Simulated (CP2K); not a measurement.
# 4-methylpyridine: C 1s absorption

4-methylpyridine (C₆H₇N) as a free molecule: its C 1s excitations, computed by linear-response time-dependent DFT in CP2K (PBE with 45 % exact exchange, aug-cc-pVDZ basis) at a relaxed geometry; the core level is corrected by the GW2X method. Each line is drawn as a Gaussian of 0.5 eV full width. Dashed lines mark the ionisation thresholds.

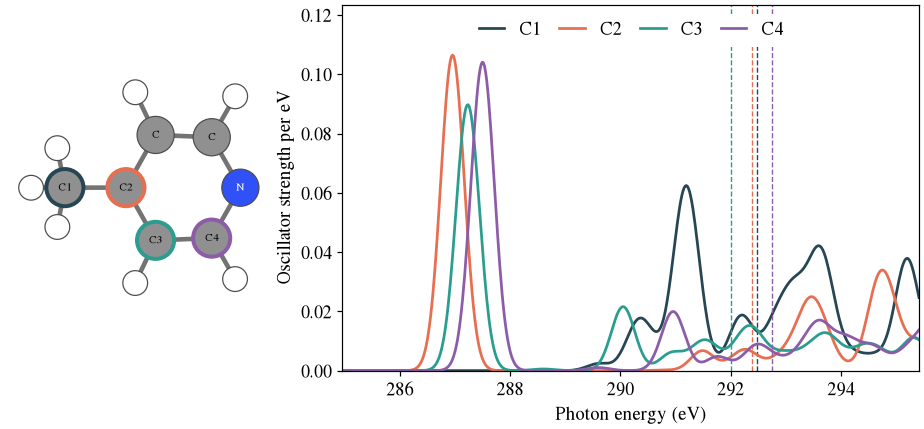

The first maxima lie at 287.0 eV for C2 (bonded to three C), 287.2 eV for C3 (bonded to two C and H), 287.5 eV for C4 (bonded to C, N and H) and 290.4 eV, a weak one, for C1 (bonded to C and three H). The level of C4 is the deepest: its ionisation energy, 292.7 eV, exceeds that of C3 by 0.7 eV. C3 and C4 stand for several atoms each with the same bonds; the curves are for one atom. Against measured spectra such C 1s lines come out up to 2.5 eV too high, by how much varies from molecule to molecule. Vibrations aren't included. Lines above the threshold stand for a continuum and depend on the basis set.

Measured cost: 55 s on 2 threads of Arm Neoverse V1, shared host (CP2K, core-level spectrum, PBEh(45%), all-electron, C6H7N, 14 atoms, basis aug-cc-pVDZ).
